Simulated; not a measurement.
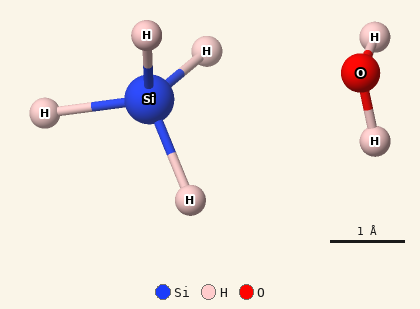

The structure as given in the input (ball-and-stick view, seen at a tilt).

# SiH$_{6}$O: nudged elastic band

SiH$_{6}$O, computed with RKS PBE-D4/def2-SVP.

It belongs to a series of runs on one base structure; here: band between the two ends.

Log:
```
Engine: dft, aarch64-unknown-linux-gnu
Functional definition: PBE
  parameter kappa = 0.804
  parameter beta = 0.06672455060314922
  exchange = pbe_x(kappa = kappa, mu = beta*pi^2/3)
  correlation = pbe_c(beta = beta)
687 factors; their error is unknown
mean field evaluation 1: about -10006.2587 eV, gradient 5.1e1 eV
mean field evaluation 2: about -9991.3776 eV, gradient 1.0e2 eV
mean field evaluation 4: about -10011.0140 eV, gradient 1.8e0 eV
mean field evaluation 8: about -10010.9840 eV, gradient 2.5e-2 eV
mean field -10010.98398675 eV, -367.8968758244 hartree, gradient 1.4e-5 eV, S^2 0.000000; 0 other end points of the search recorded, 0 dependent functions left out
the calculation of the forces begins
reference -10010.98401823 eV, -367.8968769813 hartree; 14, 14 occupied and 48, 48 virtual orbitals, 687 factors
687 factors; their error is unknown
mean field evaluation 16: about -9981.2251 eV, gradient 1.2e2 eV
mean field -10011.40610224 eV, -367.9123882827 hartree, gradient 2.6e-5 eV, S^2 0.000000; 0 other end points of the search recorded, 0 dependent functions left out
[... from here on the field's lines of each further geometry are left out, up to the last ...]
NEB iter   1: max|band force component| = 6.170e0 eV/Å  barrier→ = 3.4128 eV  barrier← = 3.8361 eV  Δτ_max = 0.2000 Å  (162 SCF iters)
NEB iter   2: max|band force component| = 3.049e0 eV/Å  barrier→ = 2.3401 eV  barrier← = 2.7635 eV  Δτ_max = 0.2000 Å  (145 SCF iters)
NEB iter   3: max|band force component| = 3.022e0 eV/Å  barrier→ = 1.6963 eV  barrier← = 2.1197 eV  Δτ_max = 0.2000 Å  (146 SCF iters)
NEB iter   4: max|band force component| = 1.538e0 eV/Å  barrier→ = 1.3160 eV  barrier← = 1.7394 eV  Δτ_max = 0.1910 Å  (140 SCF iters)
NEB iter   5: max|band force component| = 1.058e0 eV/Å  barrier→ = 1.5072 eV  barrier← = 1.9305 eV  Δτ_max = 0.2000 Å  (128 SCF iters)
NEB iter   6: max|band force component| = 8.087e-1 eV/Å  barrier→ = 1.4833 eV  barrier← = 1.9066 eV  Δτ_max = 0.1508 Å  (130 SCF iters)
NEB iter   7: max|band force component| = 5.715e-1 eV/Å  barrier→ = 1.3835 eV  barrier← = 1.8069 eV  Δτ_max = 0.2000 Å  (127 SCF iters)
NEB iter   8: max|band force component| = 5.127e-1 eV/Å  barrier→ = 1.2705 eV  barrier← = 1.6939 eV  Δτ_max = 0.2000 Å  (130 SCF iters)
NEB iter   9: max|band force component| = 2.295e0 eV/Å  barrier→ = 1.2166 eV  barrier← = 1.6399 eV  Δτ_max = 0.0998 Å  (131 SCF iters)
NEB iter  10: max|band force component| = 6.207e-1 eV/Å  barrier→ = 1.0574 eV  barrier← = 1.4808 eV  Δτ_max = 0.0846 Å  (125 SCF iters)
NEB iter  11: max|band force component| = 6.453e-1 eV/Å  barrier→ = 1.0107 eV  barrier← = 1.4340 eV  CI = image 2  Δτ_max = 0.1957 Å  (126 SCF iters)
NEB iter  12: max|band force component| = 7.544e-1 eV/Å  barrier→ = 1.3295 eV  barrier← = 1.7529 eV  CI = image 2  Δτ_max = 0.2000 Å  (131 SCF iters)
NEB iter  13: max|band force component| = 6.936e-1 eV/Å  barrier→ = 1.4033 eV  barrier← = 1.8267 eV  CI = image 2  Δτ_max = 0.1215 Å  (125 SCF iters)
NEB iter  14: max|band force component| = 6.545e-1 eV/Å  barrier→ = 1.4789 eV  barrier← = 1.9023 eV  CI = image 2  Δτ_max = 0.1133 Å  (127 SCF iters)
NEB iter  15: max|band force component| = 2.850e-1 eV/Å  barrier→ = 1.4190 eV  barrier← = 1.8424 eV  CI = image 2  Δτ_max = 0.0820 Å  (126 SCF iters)
NEB iter  16: max|band force component| = 2.262e-1 eV/Å  barrier→ = 1.4050 eV  barrier← = 1.8283 eV  CI = image 2  Δτ_max = 0.0465 Å  (127 SCF iters)
NEB iter  17: max|band force component| = 1.848e-1 eV/Å  barrier→ = 1.3985 eV  barrier← = 1.8218 eV  CI = image 2  Δτ_max = 0.0201 Å  (127 SCF iters)
NEB iter  18: max|band force component| = 7.611e-2 eV/Å  barrier→ = 1.3952 eV  barrier← = 1.8186 eV  CI = image 2  Δτ_max = 0.0145 Å  (130 SCF iters)
NEB iter  19: max|band force component| = 3.174e-2 eV/Å  barrier→ = 1.3944 eV  barrier← = 1.8178 eV  CI = image 2  Δτ_max = 0.0225 Å  (123 SCF iters)
NEB iter  20: max|band force component| = 3.141e-2 eV/Å  barrier→ = 1.3935 eV  barrier← = 1.8168 eV  CI = image 2  Δτ_max = 0.0113 Å  (117 SCF iters)
NEB iter  21: max|band force component| = 3.258e-2 eV/Å  barrier→ = 1.3929 eV  barrier← = 1.8163 eV  CI = image 2  Δτ_max = 0.0113 Å  (111 SCF iters)
NEB iter  22: max|band force component| = 3.015e-2 eV/Å  barrier→ = 1.3925 eV  barrier← = 1.8158 eV  CI = image 2  Δτ_max = 0.0113 Å  (110 SCF iters)
NEB iter  23: max|band force component| = 2.397e-2 eV/Å  barrier→ = 1.3920 eV  barrier← = 1.8153 eV  CI = image 2  Δτ_max = 0.0225 Å  (110 SCF iters)
NEB iter  24: max|band force component| = 3.826e-2 eV/Å  barrier→ = 1.3913 eV  barrier← = 1.8147 eV  CI = image 2  Δτ_max = 0.0225 Å  (27 SCF iters)
NEB iter  25: max|band force component| = 2.736e-2 eV/Å  barrier→ = 1.3910 eV  barrier← = 1.8144 eV  CI = image 2  Δτ_max = 0.0139 Å  (122 SCF iters)
NEB iter  26: max|band force component| = 3.075e-2 eV/Å  barrier→ = 1.3910 eV  barrier← = 1.8143 eV  CI = image 2  Δτ_max = 0.0226 Å  (27 SCF iters)
NEB iter  27: max|band force component| = 3.720e-2 eV/Å  barrier→ = 1.3911 eV  barrier← = 1.8145 eV  CI = image 2  Δτ_max = 0.0113 Å  (123 SCF iters)
the calculation of the forces begins
reference -10011.39621949 eV, -367.9120250983 hartree; 14, 14 occupied and 48, 48 virtual orbitals, 687 factors
687 factors; their error is unknown
mean field -10009.57700329 eV, -367.8451701358 hartree, gradient 1.5e-5 eV, S^2 0.000000; 1 other end points of the search recorded, 0 dependent functions left out
the calculation of the forces begins
reference -10009.57703481 eV, -367.8451712943 hartree; 14, 14 occupied and 48, 48 virtual orbitals, 687 factors
NEB iter  28: max|band force component| = 2.470e-2 eV/Å  barrier→ = 1.3909 eV  barrier← = 1.8142 eV  CI = image 2  Δτ_max = 0.0000 Å  (224 SCF iters)
```

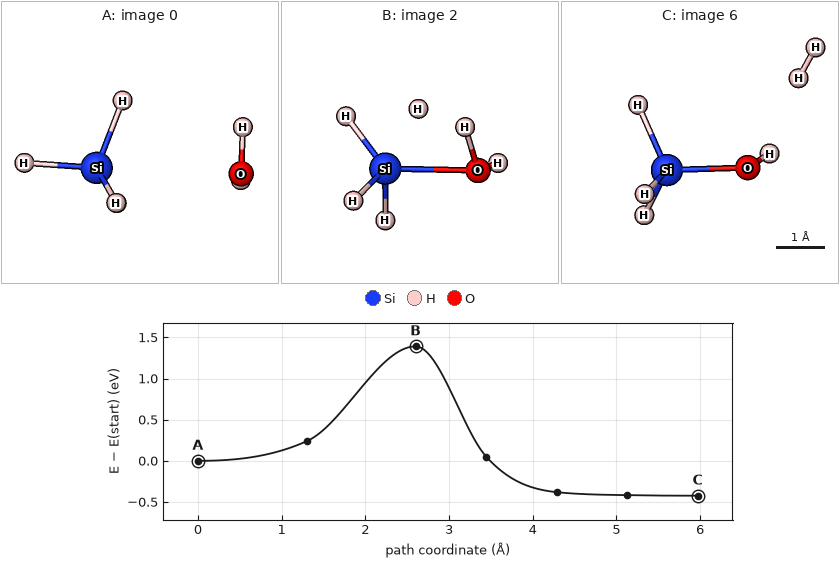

Images of the last band (counted from 0; ball-and-stick, seen at a tilt) above the energy along the path; the line is a cubic interpolation that uses the forces. The highest image is number 2, 1.391 eV above the start and 1.814 eV above the end (the climbing image); the end lies 0.423 eV below the start. The path is 5.97 Å long. The band converged in 28 iterations.

```
Total energy: -10009.67489973 eV, -367.8487677637 hartree
Atom 0 at    -0.218378     0.078529    -0.137518 Å, force     0.015442    -0.016144    -0.000176 eV/Å
Atom 1 at    -0.166439     0.670261     1.535484 Å, force    -0.017550     0.005369    -0.002014 eV/Å
Atom 2 at     1.080524    -0.632924     0.141342 Å, force     0.005030     0.001532    -0.004670 eV/Å
Atom 3 at    -0.060074     1.474956    -0.667686 Å, force    -0.005142    -0.000126     0.006870 eV/Å
Atom 4 at    -0.761154    -0.701077    -1.332484 Å, force    -0.008418     0.001357     0.003844 eV/Å
Atom 5 at    -1.863584    -0.341311     0.787140 Å, force     0.001801    -0.000788    -0.002352 eV/Å
Atom 6 at    -2.100050    -1.291728     0.862942 Å, force    -0.005494     0.001849    -0.007980 eV/Å
Atom 7 at    -1.173047     0.113592     1.574579 Å, force     0.014332     0.006951     0.006479 eV/Å
Dipole moment:    -0.242739    -0.352165     0.193887 e Å
this run last wrote the band of iteration 28 to [file]; this run last wrote the band within `neb.f_tol` of iteration 25 to [file]
```

The last band as extended XYZ (Å, eV, eV/Å):
```
8
Properties=species:S:1:pos:R:3:forces:R:3 image=0 energy=-10011.06573
Si    0.3554    0.0417   -0.1262    0.0034   0.0004   0.0036
H     0.3813   -0.0902    1.3720   -0.0008  -0.0011  -0.0014
H     1.7872    0.0014   -0.5989   -0.0018   0.0002  -0.0007
H    -0.2520    1.3420   -0.5525    0.0005  -0.0007  -0.0008
H    -0.3529   -1.1330   -0.7399   -0.0001   0.0015  -0.0008
O    -2.4799    0.0546    0.8967   -0.0022  -0.0018   0.0008
H    -2.5577   -0.8979    0.7002   -0.0002  -0.0012  -0.0002
H    -2.1436    0.0517    1.8125    0.0011   0.0028  -0.0005
8
Properties=species:S:1:pos:R:3:forces:R:3 image=1 energy=-10010.82663
Si    0.1894    0.1472   -0.1472    0.1804   0.0249  -0.0226
H    -0.0296    0.3043    1.3406    0.0454  -0.1560  -0.0863
H     1.5811   -0.4039   -0.2200    0.2259   0.1234  -0.1717
H     0.0730    1.5185   -0.7383    0.0652   0.0338  -0.0504
H    -0.6789   -0.7896   -0.9354    0.0211  -0.0473   0.1818
O    -2.4393   -0.2378    1.0055   -0.2496   0.0365   0.1133
H    -2.2620   -1.1887    0.8713   -0.0601   0.0322   0.0205
H    -1.6960    0.0202    1.5873   -0.2283  -0.0475   0.0154
8
Properties=species:S:1:pos:R:3:forces:R:3 image=2 energy=-10009.67487
Si   -0.2184    0.0785   -0.1375    0.0154  -0.0161  -0.0002
H    -0.1664    0.6703    1.5355   -0.0175   0.0054  -0.0020
H     1.0805   -0.6329    0.1413    0.0050   0.0015  -0.0047
H    -0.0601    1.4750   -0.6677   -0.0051  -0.0001   0.0069
H    -0.7612   -0.7011   -1.3325   -0.0084   0.0014   0.0038
O    -1.8636   -0.3413    0.7871    0.0018  -0.0008  -0.0024
H    -2.1000   -1.2917    0.8629   -0.0055   0.0018  -0.0080
H    -1.1730    0.1136    1.5746    0.0143   0.0070   0.0065
8
Properties=species:S:1:pos:R:3:forces:R:3 image=3 energy=-10011.01435
Si   -0.4073   -0.0754   -0.3108   -0.2725  -0.2186  -0.2491
H    -0.0856    0.7006    1.8964    0.0464   0.1357   0.4942
H     0.8849   -0.7038    0.1692   -0.2448  -0.0117   0.1046
H    -0.1535    1.3931   -0.5244   -0.2114  -0.1317   0.1354
H    -0.7372   -0.7021   -1.6215    0.1047  -0.0971  -0.3906
O    -1.8468   -0.3405    0.5895    0.0369  -0.0531  -0.2960
H    -2.1188   -1.2684    0.7039    0.0318  -0.0262  -0.1961
H    -0.7979    0.3669    1.8616    0.5089   0.4027   0.3977
8
Properties=species:S:1:pos:R:3:forces:R:3 image=4 energy=-10011.44634
Si   -0.4109   -0.1217   -0.5007   -0.0041  -0.0094  -0.0341
H    -0.1398    0.7327    2.5315    0.0063   0.0200   0.0853
H     0.7520   -0.8200    0.1602   -0.0193  -0.0132  -0.0142
H    -0.1640    1.3555   -0.5214   -0.0166  -0.0096  -0.0169
H    -0.5186   -0.6386   -1.9115    0.0136  -0.0059  -0.0394
O    -1.8643   -0.3386    0.3316   -0.0024  -0.0048  -0.0219
H    -2.1308   -1.2646    0.4661    0.0056  -0.0034  -0.0102
H    -0.7858    0.4657    2.2079    0.0169   0.0263   0.0513
8
Properties=species:S:1:pos:R:3:forces:R:3 image=5 energy=-10011.48272
Si   -0.3304   -0.0726   -0.6633    0.0003  -0.0006  -0.0033
H    -0.5774    0.5663    3.0926   -0.0057  -0.0015   0.0101
H     0.8971   -0.6675   -0.0188    0.0019   0.0005  -0.0048
H    -0.1834    1.4138   -0.7716    0.0014  -0.0004  -0.0058
H    -0.4604   -0.6676   -2.0431   -0.0023  -0.0021  -0.0028
O    -1.7195   -0.3240    0.2616    0.0036   0.0016   0.0001
H    -1.9257   -1.2554    0.4539    0.0018   0.0023   0.0019
H    -0.9626    0.3773    2.4525   -0.0010   0.0002   0.0047
8
Properties=species:S:1:pos:R:3:forces:R:3 image=6 energy=-10011.48909
Si   -0.2451   -0.0426   -0.7877    0.0049  -0.0025  -0.0024
H    -1.0268    0.3431    3.3984   -0.0035   0.0008  -0.0266
H     1.0627   -0.5263   -0.2104   -0.0091   0.0030  -0.0049
H    -0.1580    1.4236   -1.0840   -0.0004  -0.0124   0.0007
H    -0.4928   -0.8032   -2.0678   -0.0007   0.0098   0.0154
O    -1.5252   -0.2100    0.2992   -0.0003  -0.0019  -0.0024
H    -1.7194   -1.1222    0.5773    0.0062   0.0034  -0.0063
H    -1.1576    0.3079    2.6389    0.0028  -0.0003   0.0266
```

This output came from the following input.

Input file:
```yaml
crystal:
  periodic: [false, false, false]
  atoms:
    - { symbol: Si, position_ang: [0.355393, 0.041696, -0.126238] }
    - { symbol: H, position_ang: [0.381277, -0.090167, 1.372011] }
    - { symbol: H, position_ang: [1.787171, 0.001383, -0.598917] }
    - { symbol: H, position_ang: [-0.252033, 1.342013, -0.552494] }
    - { symbol: H, position_ang: [-0.352921, -1.133034, -0.739889] }
    - { symbol: O, position_ang: [-2.479883, 0.054595, 0.896674] }
    - { symbol: H, position_ang: [-2.55765, -0.897879, 0.700163] }
    - { symbol: H, position_ang: [-2.143555, 0.051692, 1.812488] }
basis:
  gaussian: { orbitals: def2-SVP }
hamiltonian:
  xc: pbe
  dispersion: d4
neb:
  order_check: false
  images: 5
  f_tol: 0.03
  max_iterations: 60
  final_atoms:
    - { symbol: Si, position_ang: [-0.24505991, -0.04257888, -0.78769879] }
    - { symbol: H, position_ang: [-1.02683312, 0.34309027, 3.3983891] }
    - { symbol: H, position_ang: [1.06270438, -0.52631498, -0.2103627] }
    - { symbol: H, position_ang: [-0.15803639, 1.42362897, -1.08399074] }
    - { symbol: H, position_ang: [-0.49277549, -0.80319908, -2.067846] }
    - { symbol: O, position_ang: [-1.52517161, -0.21001478, 0.29917271] }
    - { symbol: H, position_ang: [-1.71938775, -1.12223493, 0.5772519] }
    - { symbol: H, position_ang: [-1.15764111, 0.3079224, 2.63888251] }
  initial_path:
    images:
      - { positions_ang: [[0.355393, 0.041696, -0.126238], [0.381277, -0.090167, 1.372011], [1.787171, 0.001383, -0.598917], [-0.252033, 1.342013, -0.552494], [-0.352921, -1.133034, -0.739889], [-2.479883, 0.054595, 0.896674], [-2.55765, -0.897879, 0.700163], [-2.143555, 0.051692, 1.812488]] }
      - { positions_ang: [[0.23810011, 0.02931576, -0.08153649], [0.24747853, -0.05333321, 1.52055515], [1.65359921, 0.00631295, -0.55275658], [-0.39846162, 1.2892328, -0.5342451], [-0.45666382, -1.15498234, -0.65213249], [-2.28104023, 0.03251599, 0.80036443], [-2.50967781, -0.81609751, 0.47845427], [-1.75553538, 0.03733456, 1.78509482]] }
      - { positions_ang: [[0.12080721, 0.01693552, -0.03683498], [0.11368007, -0.01649941, 1.6690993], [1.52002742, 0.0112429, -0.50659617], [-0.54489023, 1.23645261, -0.51599619], [-0.56040664, -1.17693067, -0.56437599], [-2.08219745, 0.01043697, 0.70405486], [-2.46170562, -0.73431602, 0.25674554], [-1.36751575, 0.02297712, 1.75770164]] }
      - { positions_ang: [[0.00351432, 0.00455527, 0.00786652], [-0.0201184, 0.02033438, 1.81764345], [1.38645564, 0.01617284, -0.46043575], [-0.69131885, 1.18367241, -0.49774729], [-0.66414947, -1.19887901, -0.47661948], [-1.88335468, -0.01164204, 0.60774528], [-2.41373343, -0.65253453, 0.03503681], [-0.97949613, 0.00861967, 1.73030845]] }
      - { positions_ang: [[-0.07934376, -0.01115611, -0.25732191], [-0.35568997, 0.12791968, 2.34455866], [1.27853855, -0.16465643, -0.37707807], [-0.51355803, 1.26365793, -0.69316177], [-0.60702481, -1.0669857, -1.00702832], [-1.76396032, -0.07776629, 0.50488776], [-2.18228487, -0.80910133, 0.21577517], [-1.03887779, 0.10838725, 2.03316647]] }
      - { positions_ang: [[-0.16220184, -0.02686749, -0.52251035], [-0.69126155, 0.23550497, 2.87147388], [1.17062147, -0.34548571, -0.29372039], [-0.33579721, 1.34364345, -0.88857625], [-0.54990015, -0.93509239, -1.53743716], [-1.64456597, -0.14389054, 0.40203024], [-1.95083631, -0.96566813, 0.39651354], [-1.09825945, 0.20815483, 2.33602449]] }
      - { positions_ang: [[-0.24505991, -0.04257888, -0.78769879], [-1.02683312, 0.34309027, 3.3983891], [1.06270438, -0.52631498, -0.2103627], [-0.15803639, 1.42362897, -1.08399074], [-0.49277549, -0.80319908, -2.067846], [-1.52517161, -0.21001478, 0.29917271], [-1.71938775, -1.12223493, 0.5772519], [-1.15764111, 0.3079224, 2.63888251]] }
```

Run as:
```bash
dft run input.yaml --threads 1 --pin off --max-ram 2048MiB --backend cpu --events-out ev --progress --plain --runs-dir out
```

Key numbers:

- outcome: converged
- highest image above the start: 1.391 eV
- highest image above the end: 1.814 eV
- hardware: 1 thread of Arm Neoverse V2, 24 GiB of memory available, shared host
- wall time: 2.2 min
- peak memory: 0.1 GiB

Notes:

Whether the highest image is a saddle point, and of what order, was not checked.
